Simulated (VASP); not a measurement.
# CdSe (F-43m) under uniaxial stress along [111]

How do the elastic response and the band edges of CdSe follow uniaxial stress along [111]?

Calculated with VASP 6.6.1; LDA; plane waves and PAW (Cd, Se); cell typed or built by script, in the first sound run; inputs show where later runs differ.

### 1. The structure

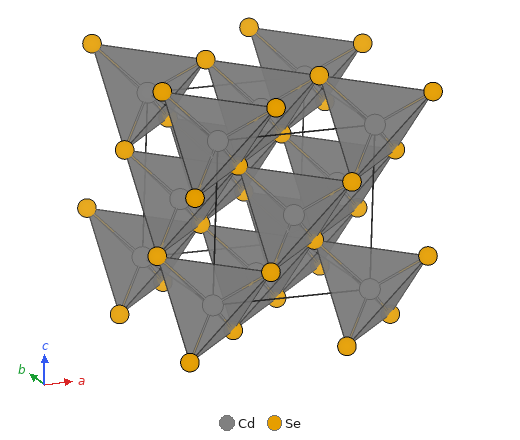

The cell as given, slightly off an axis (cadmium grey, selenium orange). This picture shows the conventional cell, with its axes. Some periodic images of atoms are drawn too.

### 2. Relax the crystal, LDA

The series starts from the cell that this level prefers, so that zero strain is near zero stress.

This step took 2 runs in a row; the last is shown.

Level: LDA; plane waves and PAW (Cd, Se); cell typed or built by script.

Input file INCAR:

```
SYSTEM = CdSe
PREC = Accurate
ENCUT = 450
EDIFF = 1E-07
NELM = 120
ISMEAR = 0
SIGMA = 0.02
LREAL = .FALSE.
ALGO = Normal
GGA = CA
NBANDS = 15
LASPH = .TRUE.
LORBIT = 11
LWAVE = .FALSE.
LCHARG = .FALSE.
KPAR = 12
IBRION = 2
NSW = 40
ISIF = 3
EDIFFG = -0.005
POTIM = 0.4
```

Input file POSCAR:

```
CdSe
1.0
    0.0000000000      3.0102352753      3.0102352753
    3.0102352753      0.0000000000      3.0102352753
    3.0102352753      3.0102352753      0.0000000000
Cd Se
1 1
Direct
    0.0000000000      0.0000000000      0.0000000000
    0.2500000000      0.2500000000      0.2500000000
```

Input file KPOINTS:

```
Automatic mesh
0
Gamma
9 9 9
0 0 0
```

Potentials, in the order of the species: Cd and Se (LDA family, release 64).

Run with:

```sh
$ mpirun -np 12 vasp_std
```

The log of the run:

```text
[banner, memory and clock lines left out]
running   12 mpi-ranks, on    1 nodes
[...]
|                                                                             |
|           W    W    AA    RRRRR   N    N  II  N    N   GGGG   !!!           |
|           W    W   A  A   R    R  NN   N  II  NN   N  G    G  !!!           |
|           W    W  A    A  R    R  N N  N  II  N N  N  G       !!!           |
|           W WW W  AAAAAA  RRRRR   N  N N  II  N  N N  G  GGG   !            |
|           WW  WW  A    A  R   R   N   NN  II  N   NN  G    G                |
|           W    W  A    A  R    R  N    N  II  N    N   GGGG   !!!           |
|                                                                             |
|     For optimal performance we recommend to set                             |
|       NCORE = 2 up to number-of-cores-per-socket                            |
|     NCORE specifies how many cores store one orbital (NPAR=cpu/NCORE).      |
|     This setting can greatly improve the performance of VASP for DFT.       |
[...]
|     Unfortunately you need to use the default for GW and RPA                |
|     calculations (for HF NCORE is supported but not extensively tested      |
|     yet).                                                                   |
|                                                                             |

 LDA part: xc-table for (Slater(with rela. corr.)+CA(PZ))
 , standard interpolation
 POSCAR, INCAR and KPOINTS ok, starting setup
[...]
entering main loop
       N       E                     dE             d eps       ncg     rms          rms(c)
DAV:   1     0.101608436618E+03    0.10161E+03   -0.81555E+03  1058   0.960E+02
DAV:   2    -0.319394261805E+01   -0.10480E+03   -0.98807E+02  1239   0.254E+02
DAV:   3    -0.711613717188E+01   -0.39222E+01   -0.39144E+01  1309   0.512E+01
DAV:   4    -0.713291401481E+01   -0.16777E-01   -0.16776E-01  1267   0.333E+00
[...]
DAV:  11    -0.676197850733E+01   -0.45950E-05   -0.17463E-05  1113   0.373E-02    0.124E-02
DAV:  12    -0.676197807923E+01    0.42810E-06   -0.17261E-06  1344   0.198E-02    0.468E-03
DAV:  13    -0.676197812868E+01   -0.49446E-07   -0.21884E-07  1127   0.299E-03
   1 F= -.67619781E+01 E0= -.67619781E+01  d E =-.676198E+01
[...]
reached required accuracy - stopping structural energy minimisation
```

Elapsed: 5.6 s, on 12 MPI ranks of Intel Xeon Platinum 8375C at 2.90GHz (Ice Lake), shared host; peak memory 1.9 GiB.

The logs omit lines about the potential files and the build; timing stands in the text.

OUTCAR, selected parts (step 2):

```text
  Total       -0.0057860     -0.0057860     -0.0057860      0.0000000      0.0000000      0.0000000
  in kB       -0.1699247     -0.1699247     -0.1699247      0.0000000      0.0000000      0.0000000
  external PRESSURE =      -0.1699247 kB  Pullay stress =       0.0000000 kB

 POSITION                                       TOTAL-FORCE (eV/Angst)
 -----------------------------------------------------------------------------------
      0.00000      0.00000      0.00000         0.000000      0.000000      0.000000
      1.50512      1.50512      1.50512        -0.000000     -0.000000     -0.000000
 -----------------------------------------------------------------------------------
    total drift:                               -0.000000     -0.000000     -0.000000

  FREE ENERGIE OF THE ION-ELECTRON SYSTEM (eV)
  ---------------------------------------------------
  free  energy   TOTEN  =        -6.7619781287 eV

  energy  without entropy=       -6.7619781287  energy(sigma->0) =       -6.76197813

 reached required accuracy - stopping structural energy minimisation

[... 3 further parts left out ...]
[key lines of the parts left out:]
E-fermi :   1.2255
```

Read from the output:

| Quantity | Value |
| --- | --- |
| energy(sigma→0) of the program | -6.7620 eV |
| stress, compression positive | -0.02 along [111], -0.02 across it (mean), GPa |
| volume | 54.555 Å³ |
| ionic steps | 1 |

### 3. Strain across the axis, LDA

One member in full: the axis is strained by 2 %, and the two directions across it are strained alike until their mean stress is under 0.012 GPa or five steps are spent.

This step took 3 runs, each at a new trial strain with the atoms of the one before; the last is shown.

Level: LDA; plane waves and PAW (Cd, Se); cell typed or built by script.

INCAR, as its differences from that of step 2:

```diff
@@ -15,7 +15,7 @@
 LCHARG = .FALSE.
-KPAR = 12
-IBRION = 2
-NSW = 40
-ISIF = 3
-EDIFFG = -0.005
-POTIM = 0.4
+KPAR = 3
+IBRION = 1
+NSW = 25
+ISIF = 2
+EDIFFG = -0.004
+POTIM = 0.3
```

Input file POSCAR:

```
CdSe
1.0
    0.0530166380      3.0439316620      3.0439316620
    3.0439316620      0.0530166380      3.0439316620
    3.0439316620      3.0439316620      0.0530166380
Cd Se
1 1
Direct
    0.0020407863      0.0020407863      0.0020407863
    0.2479592137      0.2479592137      0.2479592137
```

KPOINTS is that of step 2.

Run with:

```sh
$ mpirun -np 3 vasp_std
```

The log of the run:

```text
[banner, memory and clock lines left out]
running    3 mpi-ranks, on    1 nodes
[...]
LDA part: xc-table for (Slater(with rela. corr.)+CA(PZ))
 , standard interpolation
 POSCAR, INCAR and KPOINTS ok, starting setup
[...]
entering main loop
       N       E                     dE             d eps       ncg     rms          rms(c)
DAV:   1     0.984640297994E+02    0.98464E+02   -0.82296E+03  2622   0.958E+02
DAV:   2    -0.328251050669E+01   -0.10175E+03   -0.97004E+02  2998   0.251E+02
DAV:   3    -0.711328587081E+01   -0.38308E+01   -0.38231E+01  3005   0.504E+01
DAV:   4    -0.713012179826E+01   -0.16836E-01   -0.16835E-01  3201   0.329E+00
[...]
DAV:  11    -0.675786031450E+01   -0.46918E-05   -0.17513E-05  2893   0.376E-02    0.122E-02
DAV:  12    -0.675785987451E+01    0.43999E-06   -0.18478E-06  3194   0.203E-02    0.439E-03
DAV:  13    -0.675785992472E+01   -0.50218E-07   -0.21555E-07  2921   0.302E-03
   1 F= -.67578599E+01 E0= -.67578599E+01  d E =-.675786E+01
 BRION: g(F)=  0.342E-04 g(S)=  0.000E+00
[...]
N       E                     dE             d eps       ncg     rms          rms(c)
DAV:   1    -0.675788497943E+01   -0.25105E-04   -0.53890E-03  2578   0.494E-01    0.119E-02
DAV:   2    -0.675788854041E+01   -0.35610E-05   -0.41140E-05  2935   0.475E-02    0.481E-03
DAV:   3    -0.675788848197E+01    0.58437E-07   -0.26693E-07  3180   0.438E-03
   2 F= -.67578885E+01 E0= -.67578885E+01  d E =-.285572E-04
 BRION: g(F)=  0.166E-04 g(S)=  0.000E+00 retain N=  1 mean eig= 3.30
 eig:   3.297
[...]
N       E                     dE             d eps       ncg     rms          rms(c)
DAV:   1    -0.675789669229E+01   -0.81519E-05   -0.28428E-02  2564   0.114E+00    0.276E-02
DAV:   2    -0.675791534986E+01   -0.18658E-04   -0.21630E-04  2977   0.109E-01    0.111E-02
DAV:   3    -0.675791505407E+01    0.29578E-06   -0.14032E-06  3138   0.100E-02    0.689E-03
DAV:   4    -0.675791492522E+01    0.12885E-06   -0.44032E-07  3068   0.455E-03    0.769E-04
DAV:   5    -0.675791492687E+01   -0.16526E-08   -0.34861E-08  1394   0.147E-03
   3 F= -.67579149E+01 E0= -.67579149E+01  d E =-.264449E-04
 BRION: g(F)=  0.193E-08 g(S)=  0.000E+00 retain N=  1 mean eig= 3.33
 eig:   3.333
 reached required accuracy - stopping structural energy minimisation
```

Wall time 29 s (3 MPI ranks); peak memory 0.55 GiB.

Parts of OUTCAR (step 3):

```text
  Total       -0.1502999     -0.1502999     -0.1502999     -0.1491063     -0.1491063     -0.1491063
  in kB       -4.3835968     -4.3835968     -4.3835968     -4.3487846     -4.3487846     -4.3487846
  external PRESSURE =      -4.3835968 kB  Pullay stress =       0.0000000 kB

 POSITION                                       TOTAL-FORCE (eV/Angst)
 -----------------------------------------------------------------------------------
      0.01119      0.01119      0.01119        -0.000105     -0.000105     -0.000105
      1.52403      1.52403      1.52403         0.000105      0.000105      0.000105
 -----------------------------------------------------------------------------------
    total drift:                               -0.000302     -0.000302     -0.000302

  FREE ENERGIE OF THE ION-ELECTRON SYSTEM (eV)
  ---------------------------------------------------
  free  energy   TOTEN  =        -6.7579149269 eV

  energy  without entropy=       -6.7579149269  energy(sigma->0) =       -6.75791493

[... 1 part as in an earlier step ...]

[... 3 further parts left out ...]
[key lines of the parts left out:]
E-fermi :   1.1778
```

Numbers from this step:

| Quantity | Value |
| --- | --- |
| energy(sigma→0) of the program | -6.7579 eV |
| stress, compression positive | -1.31 along [111], 0.00 across it (mean), GPa |
| ionic steps | 3 |

### 4. Band edges, TB-mBJ with spin-orbit coupling

Short lines in KPOINTS_OPT sample the zone centre along and across the axis, for masses, and the other valleys.

Level: TB-mBJ, spin-orbit coupling; plane waves and PAW (Cd, Se); cell typed or built by script.

Input file INCAR:

```
SYSTEM = CdSe
PREC = Accurate
ENCUT = 450
EDIFF = 1E-06
NELM = 150
ISMEAR = 0
SIGMA = 0.02
LREAL = .FALSE.
ALGO = Normal
METAGGA = MBJ
LASPH = .TRUE.
LNONCOLLINEAR = .TRUE.
MAGMOM = 0 0 0 0 0 0
NBANDS = 28
GGA_COMPAT = .FALSE.
LSORBIT = .TRUE.
LWAVE = .FALSE.
LCHARG = .FALSE.
KPAR = 3
```

Input file POSCAR:

```
CdSe
1.0
    0.0530166380      3.0439316620      3.0439316620
    3.0439316620      0.0530166380      3.0439316620
    3.0439316620      3.0439316620      0.0530166380
Cd Se
1 1
Direct
    0.0018228118      0.0018228118      0.0018228118
    0.2481771882      0.2481771882      0.2481771882
```

Input file KPOINTS:

```
Automatic mesh
0
Gamma
7 7 7
0 0 0
```

Input file KPOINTS_OPT:

```
Line mode
6
Line-mode
Reciprocal
  0.00000000   0.00000000   0.00000000
  0.02821370   0.02821370   0.02821370

  0.00000000   0.00000000   0.00000000
 -0.01682981   0.01682981  -0.00000000

  0.31000000   0.31000000   0.00000000
  0.50000000   0.50000000   0.00000000

  0.00000000   0.31000000   0.31000000
  0.00000000   0.50000000   0.50000000

  0.45000000   0.45000000   0.45000000
  0.50000000   0.50000000   0.50000000

  0.45000000   0.00000000   0.00000000
  0.50000000   0.00000000   0.00000000

  0.42500000   0.42500000   0.00000000
  0.42542189   0.44922284   0.02422284

  0.50000000   0.50000000   0.50000000
  0.48317019   0.51682981   0.50000000
```

Run with:

```sh
$ mpirun -np 3 vasp_ncl
```

The log of the run:

```text
[banner, memory and clock lines left out]
running    3 mpi-ranks, on    1 nodes
[...]
|                                                                             |
|               ----> ADVICE to this user running VASP <----                  |
|                                                                             |
|     You enforced a specific xc type in the INCAR file but a different       |
|     [... a line on the potential file left out ...]
|     I HOPE YOU KNOW WHAT YOU ARE DOING!                                     |
|                                                                             |

 LDA part: xc-table for (None), standard interpolation
 POSCAR, INCAR and KPOINTS ok, starting setup
[...]
entering main loop
       N       E                     dE             d eps       ncg     rms          rms(c)
DAV:   1     0.231063034828E+02    0.23106E+02   -0.79453E+03  4776   0.104E+03
DAV:   2    -0.905422137727E+02   -0.11365E+03   -0.10945E+03  5132   0.285E+02
DAV:   3    -0.961338865376E+02   -0.55917E+01   -0.55548E+01  5512   0.639E+01
DAV:   4    -0.961742380929E+02   -0.40352E-01   -0.40332E-01  5000   0.523E+00
[...]
DAV:  48    -0.941670855410E+02   -0.12780E-05   -0.51609E-11  2420   0.721E-05    0.536E-05
DAV:  49    -0.941670895060E+02   -0.39650E-05   -0.11346E-11  2416   0.272E-05    0.229E-05
DAV:  50    -0.941670896831E+02   -0.17706E-06   -0.45086E-12  2424   0.167E-05
   1 F= -.94167090E+02 E0= -.94167090E+02  d E =-.386884E-16  mag=     0.0000     0.0000    -0.0000
 Start KPOINTS_OPT (optional k-point list driver)
k-point batch [1-48\48]
       N       E                     dE             ncg
DAV:   1     0.206548648224E+04   -0.14327E+05     2720
DAV:   2    -0.354464797652E+04   -0.56101E+04     2984
DAV:   3    -0.380885246631E+04   -0.26420E+03     3184
DAV:   4    -0.381070579850E+04   -0.18533E+01     3048
DAV:   5    -0.381072206799E+04   -0.16269E-01     3040
DAV:   6    -0.381072236475E+04   -0.29676E-03     3088
DAV:   7    -0.381072237179E+04   -0.70366E-05     2924
DAV:   8    -0.381072237202E+04   -0.22836E-06     2320
```

It took 7.9 min on 3 MPI ranks; peak memory 1.5 GiB; 24 min of CPU time.

From OUTCAR (step 4):

```text
  LATTYP: Found a trigonal (rhomboedric) cell.
 ALAT       =     4.3050958979
 COS(alpha) =     0.5173386885

 Subroutine GETGRP returns: Found  6 space group operations
 (whereof  6 operations were pure point group operations)

The static configuration has the point symmetry C_3v.

 Found     84 irreducible k-points:

   k-points           NKPTS =     84   k-points in BZ     NKDIM =     84   number of bands    NBANDS=     28

   dimension x,y,z NGX =    30 NGY =   30 NGZ =   30
   dimension x,y,z NGXF=    60 NGYF=   60 NGZF=   60

   ENCUT  =  450.0 eV  33.07 Ry    5.75 a.u.   7.45  7.45  7.45*2*pi/ulx,y,z

   NELECT =      18.0000    total number of electrons

 E-fermi :   1.7789

 k-point     1 :       0.0000    0.0000    0.0000
  band No.  band energies     occupation
    ...
     14       1.2838      1.00000
     15       1.5993      1.00000
     16       1.5993      1.00000
     17       1.6741      1.00000
     18       1.6741      1.00000
     19       3.5153      0.00000
     20       3.5153      0.00000
     21       8.0041      0.00000
     22       8.0041      0.00000
     23       8.3909      0.00000
    ...

 k-point     2 :       0.1429   -0.0000   -0.0000
  band No.  band energies     occupation
    ...
     14       0.4398      1.00000
     15       1.2416      1.00000
     16       1.2616      1.00000
     17       1.4754      1.00000
     18       1.4936      1.00000
     19       4.3715      0.00000
     20       4.3765      0.00000
     21       8.0844      0.00000
     22       8.1198      0.00000
     23       8.4061      0.00000
    ...

  Total      -31.4313854    -31.4313854    -31.4313854     -0.1527712     -0.1527712     -0.1527712
  in kB     -916.7171358   -916.7171358   -916.7171358     -4.4556726     -4.4556726     -4.4556726
  external PRESSURE =    -916.7171358 kB  Pullay stress =       0.0000000 kB

 POSITION                                       TOTAL-FORCE (eV/Angst)
 -----------------------------------------------------------------------------------
      0.01119      0.01119      0.01119        -0.051735     -0.051735     -0.051735
      1.52403      1.52403      1.52403         0.051735      0.051735      0.051735
 -----------------------------------------------------------------------------------
    total drift:                               -0.130695     -0.130695     -0.130695

  FREE ENERGIE OF THE ION-ELECTRON SYSTEM (eV)
  ---------------------------------------------------
  free  energy   TOTEN  =       -94.1670896831 eV

  energy  without entropy=      -94.1670896831  energy(sigma->0) =      -94.16708968

 Spin-Orbit-Coupling matrix elements
 Ion:    1  E_soc:     -0.0544865
 Ion:    2  E_soc:     -0.0360595

[... 1 part as in an earlier step ...]

[... 7 further parts left out ...]
```

### 5. Band edges, r2SCAN with spin-orbit coupling

Short lines in KPOINTS_OPT sample the zone centre along and across the axis, for masses, and the other valleys.

Level: r2SCAN, spin-orbit coupling; plane waves and PAW (Cd, Se); cell typed or built by script.

INCAR, as its differences from that of step 4:

```diff
@@ -4,3 +4,3 @@
 EDIFF = 1E-06
-NELM = 150
+NELM = 100
 ISMEAR = 0
@@ -9,3 +9,3 @@
 ALGO = Normal
-METAGGA = MBJ
+METAGGA = R2SCAN
 LASPH = .TRUE.
```

POSCAR is that of step 4.

KPOINTS is that of step 4.

KPOINTS_OPT is that of step 4.

Run with:

```sh
$ mpirun -np 3 vasp_ncl
```

The log of the run:

```text
[banner, memory and clock lines left out]
running    3 mpi-ranks, on    1 nodes
[...]
[... a notice as in an earlier step ...]

 LDA part: xc-table for (None), standard interpolation
 POSCAR, INCAR and KPOINTS ok, starting setup
[...]
entering main loop
       N       E                     dE             d eps       ncg     rms          rms(c)
DAV:   1    -0.403122952434E+03   -0.40312E+03   -0.80990E+03  4776   0.106E+03
DAV:   2    -0.519606428238E+03   -0.11648E+03   -0.11198E+03  5132   0.288E+02
DAV:   3    -0.525650192296E+03   -0.60438E+01   -0.60045E+01  5496   0.673E+01
DAV:   4    -0.525693672053E+03   -0.43480E-01   -0.43459E-01  5036   0.551E+00
[...]
DAV:  12    -0.520885278363E+03    0.36949E-04   -0.82978E-05  5020   0.135E-01    0.498E-02
DAV:  13    -0.520885274272E+03    0.40915E-05   -0.36861E-05  5012   0.706E-02    0.176E-02
DAV:  14    -0.520885274528E+03   -0.25640E-06   -0.23052E-06  5060   0.156E-02
   1 F= -.52088527E+03 E0= -.52088527E+03  d E =-.732172E-31  mag=    -0.0000    -0.0000     0.0000
 Start KPOINTS_OPT (optional k-point list driver)
k-point batch [1-48\48]
       N       E                     dE             ncg
DAV:   1     0.148514790070E+04   -0.14908E+05     2712
DAV:   2    -0.424884916708E+04   -0.57340E+04     2964
DAV:   3    -0.453254616419E+04   -0.28370E+03     3164
DAV:   4    -0.453457030688E+04   -0.20241E+01     2968
DAV:   5    -0.453458420194E+04   -0.13895E-01     2936
DAV:   6    -0.453458439620E+04   -0.19426E-03     3008
DAV:   7    -0.453458440002E+04   -0.38224E-05     2576
DAV:   8    -0.453458440016E+04   -0.13747E-06     1936
```

Wall time 7.6 min (3 MPI ranks); peak memory 1.4 GiB; 23 min of CPU time.

From OUTCAR (step 5):

```text
  Total        0.9647175      0.9647175      0.9647175     -0.1476053     -0.1476053     -0.1476053
  in kB       28.1366234     28.1366234     28.1366234     -4.3050059     -4.3050059     -4.3050059
  external PRESSURE =      28.1366234 kB  Pullay stress =       0.0000000 kB

 POSITION                                       TOTAL-FORCE (eV/Angst)
 -----------------------------------------------------------------------------------
      0.01119      0.01119      0.01119         0.013195      0.013195      0.013195
      1.52403      1.52403      1.52403        -0.013195     -0.013195     -0.013195
 -----------------------------------------------------------------------------------
    total drift:                               -0.000371     -0.000371     -0.000371

  FREE ENERGIE OF THE ION-ELECTRON SYSTEM (eV)
  ---------------------------------------------------
  free  energy   TOTEN  =      -520.8852745280 eV

  energy  without entropy=     -520.8852745280  energy(sigma->0) =     -520.88527453

[... 2 parts as in an earlier step ...]

[... 1 further part left out ...]
[key lines of the parts left out:]
E-fermi :   1.3236
```

Read from the output:

```
energy(sigma→0) of the program : -520.8853 eV
stress, compression positive   : 1.95 along [111], 3.24 across it (mean), GPa
```

The run ends at a pressure of 2.81 GPa, with forces up to 0.023 eV/Å.

(Part 1 of 2 ends here.)

[Lines on the potential files, build, host, timing and source positions are cut from VASP's logs without a mark.]

[Logs are printed without paths, hosts, clocks, repeated set-up lines and the standing remarks that a program may print on its own settings, such as how far it seeks lower states.]

[Hosts, paths, dates, database ids (printed as entryN), source tags and the programs' standing remarks are cut or masked in the printed files.]

[In band tables of VASP the shares of atoms and orbitals are scaled to a sum of 1 inside the atoms' spheres.]
